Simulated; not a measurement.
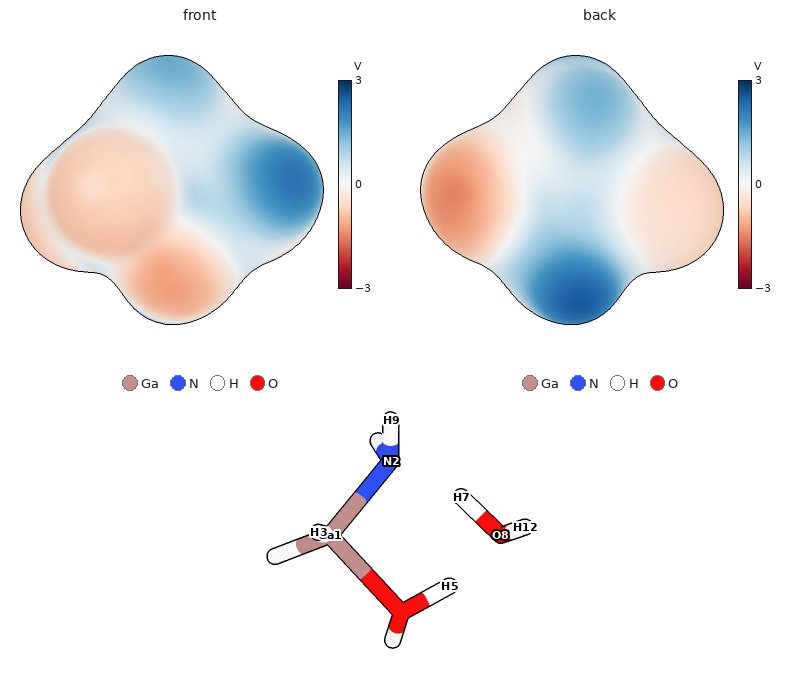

Figure 1: GaH$_{6}$NO···H$_{2}$O. The molecular electrostatic potential painted on the density surface at 0.002 e/bohr³, seen from the front and from behind; red is negative and blue positive. The bare structure is drawn below in the same view.

Level of theory: RKS PBE-D4/def2-SVP.

```xyz
12

Ga   -1.1400   -0.1600   -0.8556
N     0.1192   -1.3489    0.0684
H    -0.7492   -0.0206   -2.3782
H    -2.6021   -0.2063   -0.2476
H     0.4965    1.2943    0.4616
O    -0.4164    1.5838   -0.0344
H     1.1074   -0.3519    0.6907
O     1.5882    0.5592    1.0073
H     0.5804   -2.0053   -0.5752
H    -0.3268   -1.9263    0.7936
H    -1.0122    1.9258    0.6575
H     2.3552    0.6562    0.4119
```

> Describe the electrostatic potential map.

The most negative region (about −1.4 V) lies over O8, the most positive (about +2.4 V) over H11. O8 is a likely acceptor of a hydrogen bond.

Timing: the PBE-D4/def2-SVP relaxation behind this (12 atoms in its input) took 36 s (wall time) on 2 threads of Intel Xeon Platinum 8488C (Sapphire Rapids), with a peak memory of 0.18 GiB. The host was shared with other jobs. The program was a development build.
